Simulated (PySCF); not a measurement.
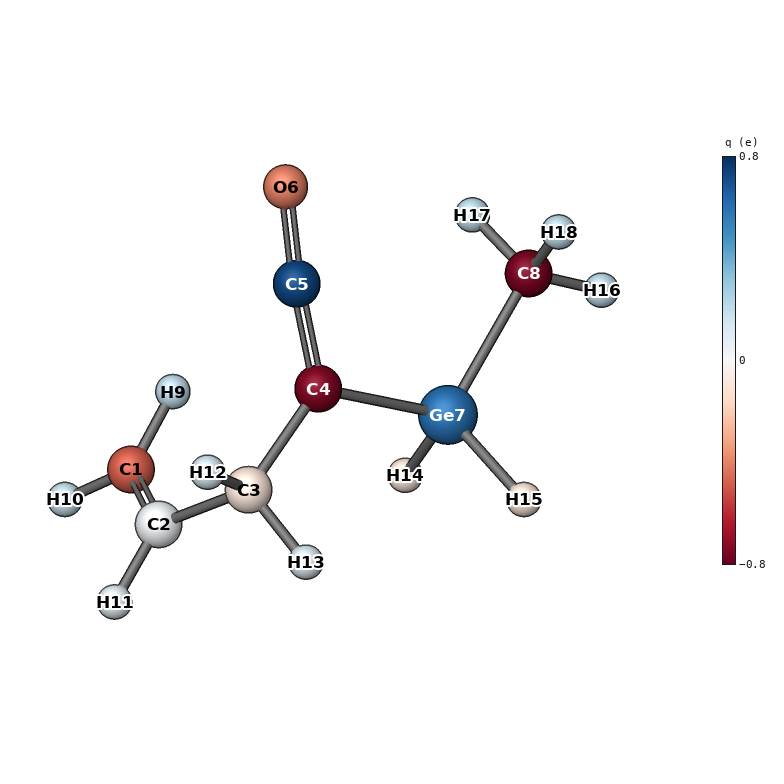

Atoms are coloured by their ESP-fitted charges. Computed geometry: GFN2-xTB optimisation. No frequency run is at hand to confirm it as a minimum. Properties computed with PBE0/pcSseg-1, gas phase (PySCF 2.14.0).

Give the ESP-fitted charges atom by atom.

```csv
atom,value (e)
C1,−0.48
C2,0.03
C3,−0.09
C4,−0.74
C5,0.73
O6,−0.40
Ge7,0.60
C8,−0.75
H9,0.20
H10,0.18
H11,0.08
H12,0.13
H13,0.12
H14,−0.09
H15,−0.10
H16,0.20
H17,0.21
H18,0.20
```

The geometry is semi-empirical. Around Ge such bond lengths and angles can be off by a tenth of an ångström or more and by several degrees, and values that hang on the shape move with them.

The PBE0/pcSseg-1 NMR shielding run behind this (18 atoms in its input) took 75 s of wall time on one thread of Arm Neoverse N1, with a peak memory of 0.95 GiB. The host was shared with other jobs, which can slow a run.
